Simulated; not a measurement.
# Frequency calculation of CH4FOSi

- system: CH4FOSi, multiplicity 2, SMILES [CH2][SiH](O)F
- method: HF/3-21G, UHF

The geometry was optimised with HF/3-21G.

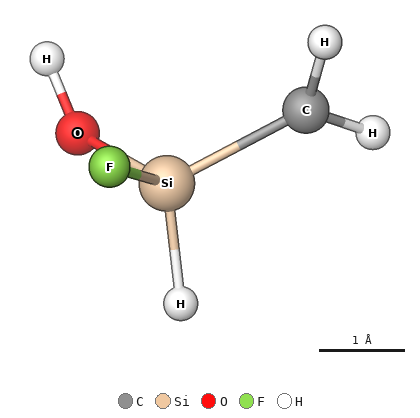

Figure 1. The input geometry (ball-and-stick view, seen at a tilt). Bond lengths as drawn: C–H 1.08 Å, C–Si 1.86 Å, F–Si 1.63 Å, H–O 0.96 Å, H–Si 1.46 Å and O–Si 1.65 Å.

### Input file
```yaml
crystal:
  periodic: [false, false, false]
  atoms:
    - {symbol: C, position_ang: [-1.215761, 0.500476, 0.174246]}
    - {symbol: Si, position_ang: [0.340351, -0.304926, -0.460998]}
    - {symbol: O, position_ang: [1.396397, -0.777660, 0.716907]}
    - {symbol: F, position_ang: [1.100909, 0.797245, -1.386679]}
    - {symbol: H, position_ang: [-1.333015, 1.566781, 0.265217]}
    - {symbol: H, position_ang: [-2.060917, -0.084656, 0.495076]}
    - {symbol: H, position_ang: [0.029335, -1.495931, -1.252426]}
    - {symbol: H, position_ang: [1.835000, -0.258629, 1.392857]}
basis:
  gaussian: {orbitals: 3-21G.json}
magnetization: {spin_polarized: true, initial_magnetization: 1}
hamiltonian: {xc: hf}
phonons: {temperatures: {t_min: 298.15, t_max: 298.15, t_step: 1}}
```

Run on 1 thread of Arm Neoverse V2, 112 GiB of memory available, shared host.

Launch command:
```bash
dft run input.yaml --threads 1 --pin off --max-ram 3480MiB --events-out events.jsonl --progress --plain --runs-dir runs
```

### Log
```
Functional definition: HF
  name "HF"
  exchange = exact_x
  correlation = 0
566 factors; integrals over basis functions are off by at most 6.4e-4 eV
mean field evaluation 1: about -13625.1367 eV, gradient 2.5e1 eV
mean field evaluation 2: about -13625.1392 eV, gradient 2.5e1 eV
mean field evaluation 4: about -13627.6141 eV, gradient 1.7e0 eV
mean field evaluation 8: about -13627.6492 eV, gradient 4.2e-4 eV
mean field -13627.64904062 eV, -500.8068650905 hartree, gradient 1.5e-5 eV, S^2 0.760148; 0 other end points of the search recorded, 0 dependent functions left out
the calculation of the forces begins
reference -13627.64904062 eV, -500.8068650905 hartree; 21, 20 occupied and 27, 28 virtual orbitals, 566 factors
these checks for a lower state are left out or cut short: stability, starts, cluster_reference, orbital_swaps, neighbouring_geometries, increment
566 factors; integrals over basis functions are off by at most 6.4e-4 eV
mean field evaluation 16: about -13627.6489 eV, gradient 1.7e-5 eV
mean field -13627.64889219 eV, -500.8068596359 hartree, gradient 1.1e-6 eV, S^2 0.760157; 0 other end points of the search recorded, 0 dependent functions left out
[... from here on the field's lines of each further geometry are left out, up to the last ...]
the calculation of the forces begins
reference -13627.64895026 eV, -500.8068617699 hartree; 21, 20 occupied and 27, 28 virtual orbitals, 566 factors
these checks for a lower state are left out or cut short: stability, starts, cluster_reference, orbital_swaps, neighbouring_geometries, increment
566 factors; integrals over basis functions are off by at most 6.4e-4 eV
mean field -13627.64894933 eV, -500.8068617355 hartree, gradient 1.1e-6 eV, S^2 0.760148; 0 other end points of the search recorded, 0 dependent functions left out
the calculation of the forces begins
reference -13627.64894933 eV, -500.8068617355 hartree; 21, 20 occupied and 27, 28 virtual orbitals, 566 factors
Total energy: -13627.64904062 eV, -500.8068650905 hartree
Atom 0 at    -1.215761     0.500476     0.174246 Å, force    -0.001885     0.000726     0.001318 eV/Å
Atom 1 at     0.340351    -0.304926    -0.460998 Å, force    -0.000420    -0.000833    -0.001611 eV/Å
Atom 2 at     1.396397    -0.777660     0.716907 Å, force     0.001038    -0.001360     0.000884 eV/Å
Atom 3 at     1.100909     0.797245    -1.386679 Å, force     0.000154     0.000302    -0.000496 eV/Å
Atom 4 at    -1.333015     1.566781     0.265217 Å, force     0.000273    -0.000784    -0.000280 eV/Å
Atom 5 at    -2.060917    -0.084656     0.495076 Å, force     0.000927     0.000413    -0.000512 eV/Å
Atom 6 at     0.029335    -1.495931    -1.252426 Å, force     0.000234     0.000943     0.000587 eV/Å
Atom 7 at     1.835000    -0.258629     1.392857 Å, force    -0.000321     0.000593     0.000111 eV/Å
Dipole moment:    -0.271506     0.124519     0.396090 e Å
Vibrations: 70.91 226.62 273.82 343.86 383.00 637.83 719.97 739.45 841.45 917.73 961.32 1020.11 1070.20 1536.22 2431.46 3279.35 3373.97 4007.00 cm⁻¹, zero-point energy 1.415544 eV
```

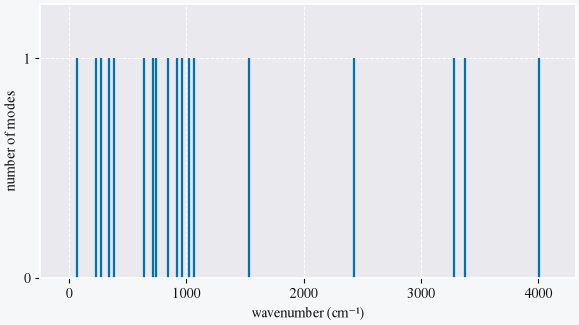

Figure 2. Harmonic vibrational wavenumbers from the force constants; neighbouring modes closer than 18 cm⁻¹ are counted in one stick. 18 modes from 71 to 4007 cm⁻¹, none imaginary.

### Key numbers

| quantity | value |
| --- | --- |
| outcome | converged |
| total energy | −500.806865 hartree |
| basis functions | 48 |
| largest force | 0.002 eV/Å |
| ⟨S²⟩ | 0.760 |
| zero-point energy | 0.052020 hartree |
| dipole moment | 2.38 D |
| wavenumbers, lowest and highest | 71 and 4007 cm⁻¹ |
| wall time | 19 s |
| peak memory | 0.1 GiB |
